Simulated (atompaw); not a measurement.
# Ytterbium: generating and testing a PAW (atompaw) potential

Aim: build the potential from the settings below, then test how well it stands in for the atom: scattering, ghost states and the plane-wave cutoff that it needs.

The numbers are computed with atompaw 4.2.0.5 (PBE, scalar-relativistic, spin-unpolarised reference atom).

## Step 1: The design

Typed settings, in words:

```json
{
  "element": "ytterbium (Yb, Z = 70)",
  "type": "PAW",
  "frozen core": "[Kr] 4d10",
  "valence charge": "24",
  "reference configuration": "4f14 5s2 5p6 5d0 6s2 6p0",
  "partial waves": "5s (bound): rc 1.50 bohr; 6s (bound): rc 3.00 bohr; 5p (bound): rc 2.35 bohr; 6p (bound, empty): rc 3.00 bohr; 5d (bound, empty): rc 3.00 bohr; 5d channel at 4.6 Ry: rc 3.00 bohr; 4f (bound): rc 1.30 bohr; 4f channel at 2.3 Ry: rc 1.30 bohr",
  "local potential": "troulliermartins scheme with l = 4 at -0.5 Ry, radius 2.75 bohr",
  "core correction": "smooth core density matched at 2.50 bohr",
  "augmentation charge": "besselshape compensation charge, radius 2.35 bohr; PAW radius 3.00 bohr; waves and projectors: custom rrkj gramschmidtortho"
}
```

## Step 2: Generation

File Yb.input:

```
Yb 70
GGA-PBE scalarrelativistic loggrid 2001 logderivrange -6 5 276
6 6 5 4 0 0
6 1 0
5 2 0
0 0 0
c
c
c
c
v
v
c
c
c
v
v
c
c
v
v
3
3.00 2.35 2.75 2.50
n
n
y
4.6
n
y
2.3
n
custom rrkj gramschmidtortho besselshape
4 -0.5 troulliermartins
1.50
3.00
2.35
3.00
3.00
3.00
1.30
1.30
PWSCFOUT
UPFDX 0.0125d0 UPFXMIN -7.d0 UPFZMESH 70.d0
END
```

Started as:

```sh
atompaw < Yb.input > Yb.log
```

The output, the file Yb (summary file):

```text
 Completed calculations for Yb (AE)

 Exchange-correlation type: GGA, Perdew-Burke-Ernzerhof

 Radial integration grid is logarithmic 
 r0 =   9.7284957E-05 h =   6.8099470E-03   n =      2001 rmax =   8.0000000E+01

 Scalar relativistic calculation

 AEatom converged in  72 iterations
   nz     =  70.00
   delta  =       1.908638266126E-15

 All Electron Orbital energies:         
  n  l      occupancy      energy
  1  0      2.0000000E+00 -4.5014853E+03
  2  0      2.0000000E+00 -7.6265601E+02
  3  0      2.0000000E+00 -1.7190184E+02
  4  0      2.0000000E+00 -3.3818710E+01
  5  0      2.0000000E+00 -4.0371736E+00
  6  0      2.0000000E+00 -2.8813372E-01
  2  1      6.0000000E+00 -6.7208929E+02
  3  1      6.0000000E+00 -1.4460612E+02
  4  1      6.0000000E+00 -2.4861437E+01
  5  1      6.0000000E+00 -2.0157664E+00
  6  1      0.0000000E+00 -8.1342736E-02
  3  2      1.0000000E+01 -1.1139965E+02
  4  2      1.0000000E+01 -1.3078161E+01
  5  2      0.0000000E+00 -4.9093277E-02
  4  3      1.4000000E+01 -2.2178771E-01

 Total energy
   Total                    :   -28119.60969856126758

 ---
 Completed calculations for Yb (SC)

 Exchange-correlation type: GGA, Perdew-Burke-Ernzerhof

 Radial integration grid is logarithmic 
 r0 =   9.7284957E-05 h =   6.8099470E-03   n =      2001 rmax =   8.0000000E+01

 Scalar relativistic calculation

 SCatom converged in   4 iterations
   nz     =  70.00
   delta  =       1.173813590436E-14

 Valence Electron Orbital energies:         
  n  l      occupancy      energy
   5  0      2.0000000E+00 -4.0371736E+00
   6  0      2.0000000E+00 -2.8813372E-01
   5  1      6.0000000E+00 -2.0157664E+00
   6  1      0.0000000E+00 -8.1342736E-02
   5  2      0.0000000E+00 -4.9093277E-02
   4  3      1.4000000E+01 -2.2178771E-01

 Total energy
   Total                    :   -28119.60969856706652
   Valence                  :    -1011.40768072749438

 PAW parameters: 
       lmax =            3
         rc =    3.0029675806369642     
        irc =         1519
   rc_shape =    2.3500436447757203     
    rc_vloc =    2.7673186929148286     
    rc_core =    2.5156622668241897     
   Vloc: Norm-conserving Troullier-Martins with l= 4;e=  -5.0000E-01
   Projector type: RRKJ pseudization + Gram-Schmidt ortho.
   Bessel compensation charge shape zeroed at   2.3500E+00

 Number of basis functions     8
 No.   n  nodes  l      Energy         Cp coeff         Occ
  1    5    4    0   -0.4037174E+01  0.1000000E+01  0.2000000E+01
  2    6    5    0   -0.2881337E+00  0.7736718E+00  0.2000000E+01
  3    5    3    1   -0.2015766E+01  0.1000000E+01  0.6000000E+01
  4    6    4    1   -0.8134274E-01  0.7854423E+00  0.0000000E+00
  5    5    2    2   -0.4909328E-01  0.1000000E+01  0.0000000E+00
  6  999    3    2    0.4600000E+01 -0.1617851E+01  0.0000000E+00
  7    4    0    3   -0.2217877E+00  0.1000000E+01  0.1400000E+02
  8  999    1    3    0.2300000E+01  0.5388404E+00  0.0000000E+00

 Eigenvalues of overlap operator (in the basis of projectors):
    1        2.20738165E-01
    2        4.00228733E-01
    3        7.93518829E-01
    4        8.55553295E-01
    5        1.45545109E+01
    6        5.04185020E+01
    7        1.83974257E+02
    8        2.36382612E+02

 Orbital leakage outside PAW augmentation regions
   orb  is_core?  %out_of_sphere
   1 0    T           0.00
   2 0    T           0.00
   3 0    T           0.00
   4 0    T           0.00
   5 0    F           0.12
   6 0    F          72.41
   2 1    T           0.00
   3 1    T           0.00
   4 1    T           0.00
   5 1    F           1.20
   6 1    F          93.53
   3 2    T           0.00
   4 2    T           0.00
   5 2    F          57.52
   4 3    F           0.64

 Summary of PAW energies
   Total valence energy     :  -1011.40767861205904
   Smooth energy            :     94.51400949502137
   One center               :  -1105.92168810708040
   Smooth kinetic           :     97.57815782908717
   Vloc energy              :      8.37437862387577
   Smooth exch-corr         :    -18.77831554866947
   One-center xc            :   -566.77007471668071
```

Run time: 29 s. Hardware: 1 thread of Intel Xeon 6975P-C, shared host.

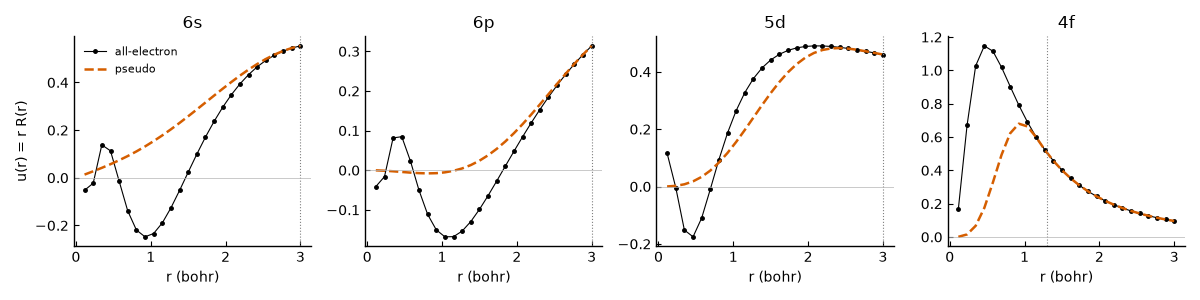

Bound waves of the atom and their pseudo partners (6s, 6p, 5d, 4f), with the matching radii dotted. The curves join 26 sampled radii, too few to resolve the innermost nodes.

## Step 3: Scattering by logarithmic derivatives

Taken from the files of the generation run. The phase is arctan(r·u′/u) with u = r·R, unwrapped, with energies in Ry. A pole is an energy at which the radial function vanishes at the test radius. The pseudo phase is shifted by a multiple of π to meet the all-electron one at the reference energy. Levels narrower than the energy grid can be missing from the poles. The last column is the largest difference on the grid between −1 and +1 Ry.

| channel | radius (bohr) | reference (Ry) | poles AE | poles PS | window around the reference with phases within 0.05 rad (Ry) | largest difference near zero (rad) |
| --- | --- | --- | --- | --- | --- | --- |
| s | 3.00 | -0.29 | -4.01, 1.82 | -4.01, 1.31, 4.82 | below 0.9 | 0.050 |
| p | 3.00 | -0.08 | -1.93, 3.13 | -1.93, 3.35 | below 4.8 | 0.020 |
| d | 3.00 | -0.05 | 0.66 | 0.66 | below 2.5 | 0.003 |
| f | 3.00 | -0.22 | -0.22, 3.40 | -0.22, 3.40 | the whole range | 0.001 |

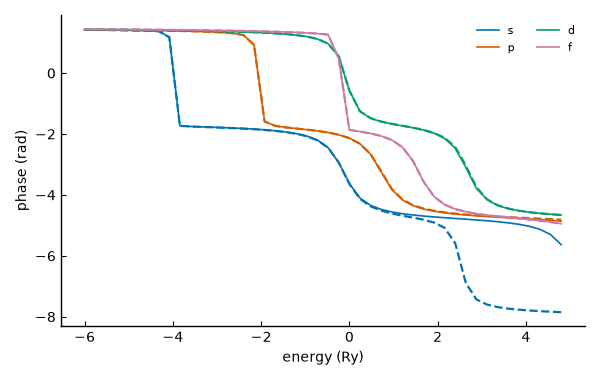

Phases by channel: all-electron solid, pseudo dashed.

## Step 4: Plane-wave convergence, by spherical Bessel functions

A separate test, outside the generator: the pseudo-atom's Hamiltonian at the reference potential is diagonalised in spherical Bessel functions j_l(qr) that vanish at 20 bohr, with q² up to the cutoff.

All-electron valence levels (Ry): 5s -4.0372, 6s -0.2881, 5p -2.0158, 6p -0.0813, 5d -0.0491, 4f -0.2218. The lowest levels of each channel (Ry) by cutoff; the last column sums, over occupied levels, occupation times the distance from the level at 400 Ry. A positive value at high cutoff is not a bound level.

| cutoff (Ry) | s #1 | s #2 | p #1 | p #2 | d #1 | f #1 | Σ f·Δε (mRy) |
| --- | --- | --- | --- | --- | --- | --- | --- |
| 8 | -3.7844 | -0.2881 | -1.9000 | -0.0813 | -0.0444 | 0.0978 | 5674.0 |
| 21 | -4.0357 | -0.2881 | -2.0155 | -0.0813 | -0.0491 | 0.0978 | 4478.5 |
| 45 | -4.0370 | -0.2881 | -2.0158 | -0.0813 | -0.0491 | -0.1120 | 1537.4 |
| 70 | -4.0371 | -0.2881 | -2.0158 | -0.0813 | -0.0491 | -0.2152 | 92.8 |
| 110 | -4.0371 | -0.2881 | -2.0158 | -0.0813 | -0.0491 | -0.2212 | 8.8 |
| 120 | -4.0371 | -0.2881 | -2.0158 | -0.0813 | -0.0491 | -0.2215 | 4.2 |
| 180 | -4.0371 | -0.2881 | -2.0158 | -0.0813 | -0.0491 | -0.2217 | 0.9 |
| 230 | -4.0371 | -0.2881 | -2.0158 | -0.0813 | -0.0491 | -0.2218 | 0.3 |
| 400 | -4.0371 | -0.2881 | -2.0158 | -0.0813 | -0.0491 | -0.2218 | 0.0 |

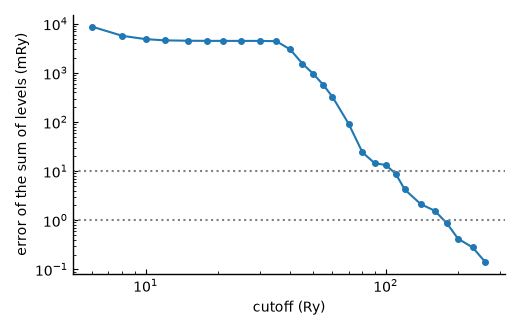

Occupation-weighted error of the valence levels against the cutoff; the dotted lines mark 10 and 1 mRy.

The sum stays within 10 mRy from 110 Ry and within 1 mRy from 180 Ry. The sum leaves out empty levels, which can need more. Ghost test: no level below the all-electron spectrum of its channel (s, p, d, f tested).

## Step 5: Summary of results

| quantity | value |
| --- | --- |
| cutoffs for 10 and 1 mRy, occupied levels | 110 Ry and 180 Ry |
| bound ghosts | none found |
| largest phase difference near zero energy, channels read | 0.050 rad |
| lowest eigenvalue of the overlap (Bessel basis) | 0.163 (f) |
| share of valence orbitals outside the PAW sphere | 5s 0 %, 6s 72 %, 5p 1 %, 6p 94 %, 5d 58 %, 4f 1 % |
| UPF file | written |

**Reading.** The potential is hard: the looser tolerance needs 110 Ry. The slowest occupied level is 4f: taken alone it needs 100 Ry to come within 1 mRy, against 25 Ry for 5s. It is free of bound ghosts as far as tested. Of the channels read, s scatters worst near zero energy, by up to 0.05 rad. All of this concerns the isolated atom, not yet a solid.
